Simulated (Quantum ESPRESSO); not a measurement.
# antimonene, 1 layer: a series in the field along the normal, part 2 of 4

Aim: how the results for antimonene, 1 layer change with the field along the normal.

Quantum ESPRESSO 7.5; plane-wave DFT, PBE, PseudoDojo fully relativistic norm-conserving pseudopotentials.

So far. Step 2 (Relaxing cell and ions of the reference):  The last row is no step: it is a fresh SCF in the final cell with a new plane-wave basis, +1 meV from the row before.

**3. Self-consistent run, 0 V/Å**

The self-consistent run of this member.

Level of this step: plane-wave DFT, PBE, PseudoDojo fully relativistic norm-conserving pseudopotentials (Quantum ESPRESSO 7.5).

The input, m0.scf.in:

```
&control
  prefix = 'm0.scf'
  outdir = './out'
  pseudo_dir = './pseudo'
  calculation = 'scf'
  tprnfor = .true.
  tefield = .true.
  dipfield = .true.
/
&system
  ibrav = 0
  nat = 2
  ntyp = 1
  ecutwfc = 72
  ecutrho = 288
  occupations = 'smearing'
  smearing = 'fd'
  degauss = 0.002
  edir = 3
  emaxpos = 0.97
  eopreg = 0.04
  eamp = 0.0
  noncolin = .true.
  lspinorb = .true.
  nbnd = 36
/
&electrons
  conv_thr = 1e-09
  mixing_beta = 0.4
  electron_maxstep = 120
  mixing_mode = 'plain'
/
ATOMIC_SPECIES
  Sb  121.7600  Sb.dojo-fr-pbe-0.4-standard.upf
CELL_PARAMETERS angstrom
  4.06394575000000 0.00000000000000 0.00000000000000
  -2.03197287500000 3.51948025900000 0.00000000000000
  0.00000000000000 0.00000000000000 18.65000000000000
ATOMIC_POSITIONS crystal
  Sb  0.666666666700 0.333333333300 0.455657859000
  Sb  0.333333333300 0.666666666700 0.544342141000
K_POINTS automatic
  6 6 1 0 0 0
```

Started as:

```bash
$ OMP_NUM_THREADS=1 mpirun -n 4 pw.x -nk 2 -in m0.scf.in > m0.scf.out
```

The program printed:

```text
[banner, memory and clock lines left out]
Program PWSCF v.7.5 starts
[citation notice left out]

[...]
bravais-lattice index     =            0
     lattice parameter (alat)  =       7.6797  a.u.
     unit-cell volume          =    1800.1217 (a.u.)^3
     number of atoms/cell      =            2
     number of atomic types    =            1
     number of electrons       =        30.00
     number of Kohn-Sham states=           36
     kinetic-energy cutoff     =      72.0000  Ry
     charge density cutoff     =     288.0000  Ry
     scf convergence threshold =      1.0E-09
     mixing beta               =       0.4000
     number of iterations used =            8  plain     mixing
     Exchange-correlation= PBE
                           (   1   4   3   4   0   0   0)
     Non magnetic calculation with spin-orbit

[...]
PseudoPot. # 1 for Sb read from file:
     ./pseudo/Sb.dojo-fr-pbe-0.4-standard.upf
     Pseudo is Norm-conserving + core correction, Zval = 15.0
     Generated using ONCVPSP code by D. R. Hamann
     Using radial grid of 1468 points, 10 beta functions with:
                l(1) =   0
                l(2) =   0
                l(3) =   1
                l(4) =   1
                l(5) =   1
                l(6) =   1
                l(7) =   2
                l(8) =   2
                l(9) =   2
               l(10) =   2

     atomic species   valence    mass     pseudopotential
     Sb               15.00   121.76000     Sb( 1.00)

     No symmetry found

[...]
number of k points=    20  Fermi-Dirac smearing, width (Ry)=  0.0020
[...]
Dense  grid:   148541 G-vectors     FFT dimensions: (  45,  45, 192)

     Initial potential from superposition of free atoms

     starting charge      29.9988, renormalised to      30.0000

     negative rho (up, down):  7.939E-06 0.000E+00

     Adding external electric field

     Computed dipole along edir(3) :
        Dipole               -0.0000 Ry au,         -0.0000 Debye
        Dipole field         -0.0000 Ry au,

        Potential amp.        0.0000 Ry
        Total length         33.8337 bohr

     Starting wfcs are   36 randomized atomic wfcs

     per-process dynamical memory:   193.6 Mb

     Self-consistent Calculation

     iteration #  1     ecut=    72.00 Ry     beta= 0.40
     Davidson diagonalization with overlap
     ethr =  1.00E-02,  avg # of iterations =  2.6

     Threshold (ethr) on eigenvalues was too large:
     Diagonalizing with lowered threshold

     Davidson diagonalization with overlap
     ethr =  5.97E-05,  avg # of iterations =  4.3

     negative rho (up, down):  2.499E-06 0.000E+00

     Adding external electric field

     Computed dipole along edir(3) :
        Dipole                0.0000 Ry au,          0.0001 Debye
        Dipole field          0.0000 Ry au,

        Potential amp.       -0.0000 Ry
        Total length         33.8337 bohr

     total energy              =    -363.68136071 Ry
     estimated scf accuracy    <       0.01928670 Ry

     iteration #  2     ecut=    72.00 Ry     beta= 0.40
[...]
negative rho (up, down):  8.718E-08 0.000E+00

[...]
Dipole               -0.0001 Ry au,         -0.0003 Debye
[...]
total energy              =    -363.68088596 Ry
     estimated scf accuracy    <       0.00519612 Ry

     iteration #  3     ecut=    72.00 Ry     beta= 0.40
[...]
Dipole                0.0006 Ry au,          0.0016 Debye
[...]
total energy              =    -363.68132823 Ry
     estimated scf accuracy    <       0.00016727 Ry

     iteration #  4     ecut=    72.00 Ry     beta= 0.40
[...]
Dipole               -0.0023 Ry au,         -0.0058 Debye
[...]
total energy              =    -363.68136689 Ry
     estimated scf accuracy    <       0.00001398 Ry

     iteration #  5     ecut=    72.00 Ry     beta= 0.40
[...]
Dipole                0.0007 Ry au,          0.0017 Debye
[...]
total energy              =    -363.68136774 Ry
     estimated scf accuracy    <       0.00001618 Ry

     iteration #  6     ecut=    72.00 Ry     beta= 0.40
[...]
Dipole               -0.0000 Ry au,         -0.0000 Debye
[...]
total energy              =    -363.68136934 Ry
     estimated scf accuracy    <       0.00000244 Ry

     iteration #  7     ecut=    72.00 Ry     beta= 0.40
[...]
Dipole               -0.0000 Ry au,         -0.0000 Debye
[...]
total energy              =    -363.68136968 Ry
     estimated scf accuracy    <       0.00000006 Ry

     iteration #  8     ecut=    72.00 Ry     beta= 0.40
[...]
Dipole                0.0000 Ry au,          0.0000 Debye
[...]
total energy              =    -363.68136970 Ry
     estimated scf accuracy    <       0.00000002 Ry

     iteration #  9     ecut=    72.00 Ry     beta= 0.40
[...]
Dipole                0.0000 Ry au,          0.0000 Debye
[...]
total energy              =    -363.68136971 Ry
     estimated scf accuracy    <          2.3E-09 Ry

     iteration # 10     ecut=    72.00 Ry     beta= 0.40
[...]
Dipole                0.0000 Ry au,          0.0000 Debye
[...]
End of self-consistent calculation

          k = 0.0000 0.0000 0.0000 ( 18581 PWs)   bands (ev):

   -30.6905 -30.6905 -30.6532 -30.6532 -30.6490 -30.6490 -30.6093 -30.6093
   -29.4703 -29.4703 -29.4611 -29.4611 -29.4526 -29.4526 -29.3403 -29.3403
   -29.3391 -29.3391 -29.3298 -29.3298 -12.8774 -12.8774  -7.8456  -7.8456
    -2.3497  -2.3497  -1.5025  -1.5025  -1.0893  -1.0893   0.2182   0.2182
     1.1985   1.1985   1.6659   1.6659

          k = 0.0000 0.1925 0.0000 ( 18604 PWs)   bands (ev):

   -30.6880 -30.6880 -30.6596 -30.6596 -30.6400 -30.6400 -30.6097 -30.6097
   -29.4715 -29.4715 -29.4568 -29.4568 -29.4442 -29.4442 -29.3504 -29.3504
   -29.3439 -29.3438 -29.3281 -29.3281 -12.5725 -12.5725  -7.8370  -7.8370
    -3.3066  -3.3066  -2.2118  -2.2118  -1.7917  -1.7917   0.3305   0.3305
     1.8125   1.8125   2.0505   2.0505

[...]
the Fermi energy is    -0.6760 ev

!    total energy              =    -363.68136971 Ry
     estimated scf accuracy    <          9.2E-10 Ry
     smearing contrib. (-TS)   =      -0.00000000 Ry
     internal energy E=F+TS    =    -363.68136970 Ry

     The total energy is F=E-TS. E is the sum of the following terms:
     one-electron contribution =   -1027.81636665 Ry
     hartree contribution      =     517.43770620 Ry
     xc contribution           =     -90.82510005 Ry
     ewald contribution        =     237.52239079 Ry
     electric field correction =       0.00000000 Ry

     convergence has been achieved in  10 iterations

     Forces acting on atoms (cartesian axes, Ry/au):

     atom    1 type  1   force =    -0.00000021   -0.00000005   -0.00163570
     atom    2 type  1   force =     0.00000021    0.00000005    0.00163570

     Total force =     0.002313     Total SCF correction =     0.000158

[...]
```

It took 2.3 min on 4 MPI ranks of Intel Xeon 6975P-C (Granite Rapids), shared host; peak memory 1.3 GiB; 9.3 min of CPU time.

Numbers from this step:

| Quantity | Value |
| --- | --- |
| free energy | -4948.1371 eV |
| Fermi energy | -0.676 eV |
| dipole along the normal | 0 e·Å |
| valence top, on the run's zero | -1.089 eV |
| conduction bottom, on the run's zero | -0.2137 eV |
| gap by band count | 0.8755 eV |

**4. Electrostatic potential, 0 V/Å**

plot_num = 11 writes the bare and Hartree potential, from which vacuum levels or, in a crystal, the mean potential are read.

The input, m0.pot.in:

```
&inputpp
  prefix = 'm0.scf'
  outdir = './out'
  filplot = 'm0.pot.dat'
  plot_num = 11
/
```

Started as:

```bash
$ OMP_NUM_THREADS=1 mpirun -n 4 pp.x -in m0.pot.in > m0.pot.out
```

The program printed:

```text
[banner, memory and clock lines left out]
Program POST-PROC v.7.5 starts

          URL

     ./out/m0.scf.save/

     IMPORTANT: XC functional enforced from input :
     Exchange-correlation= PBE
                           (   1   4   3   4   0   0   0)
     Any further DFT definition will be discarded
     Please, verify this is what you really want

     Adding external electric field

     Computed dipole along edir(3) :
        Dipole                0.0000 Ry au,          0.0000 Debye
        Dipole field          0.0000 Ry au,

        Potential amp.       -0.0000 Ry
        Total length         33.8337 bohr

     Calling punch_plot, plot_num =  11

     Adding external electric field

     Computed dipole along edir(3) :
        Dipole                0.0000 Ry au,          0.0000 Debye
        Dipole field          0.0000 Ry au,

        Potential amp.       -0.0000 Ry
        Total length         33.8337 bohr

     Writing data to file  m0.pot.dat
     Message from routine chdens:
     namelist plot not found or invalid, exiting
```

Elapsed: 1.5 s, on 4 MPI ranks; peak memory 0.09 GiB.

Read from the output:

```
slope of the potential above                                          : 1.33e-4 eV/Å
upper vacuum line continued to the top atoms, over the valence top    : 4.400 eV
slope of the potential below                                          : -1.08e-4 eV/Å
lower vacuum line continued to the bottom atoms, over the valence top : 4.400 eV
vacuum level at the upper face over the valence top of the mesh       : 4.401 eV
vacuum level at the lower face over the valence top of the mesh       : 4.401 eV
```

Electrostatic potential energy of an electron, with the sawtooth; zero at the highest filled level of the SCF mesh. Table of potential energy, planar mean by z:

| z (Å) | potential energy, planar mean (eV) |
| --- | --- |
| 0 | 4.40 |
| 1 | 4.40 |
| 2 | 4.40 |
| 3 | 4.40 |
| 4 | 4.40 |
| 5 | 4.40 |
| 6 | 4.33 |
| 7 | 3.51 |
| 8 | -6.19 |
| 9 | -7.84 |
| 10 | -13.1 |
| 11 | -0.272 |
| 12 | 4.04 |
| 13 | 4.37 |
| 14 | 4.40 |
| 15 | 4.40 |
| 16 | 4.40 |
| 17 | 4.40 |
| 18 | 4.40 |

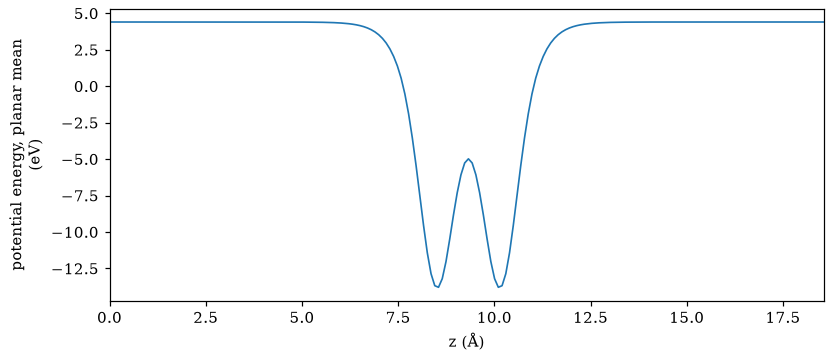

Potential energy, planar mean against z.

[end of part 2 of 4]

[Logs are printed without paths, hosts, clocks, repeated set-up lines and the standing remarks that a program may print on its own settings, such as how far it seeks lower states.]

[Hosts, paths, dates, database ids (printed as entryN), source tags and the programs' standing remarks are cut or masked in the printed files.]

[Maps of the electrostatic potential energy from the unnamed code leave out the sawtooth potential of an applied field or a dipole correction, so their vacuum need not be flat; planar profiles and work functions include it.]
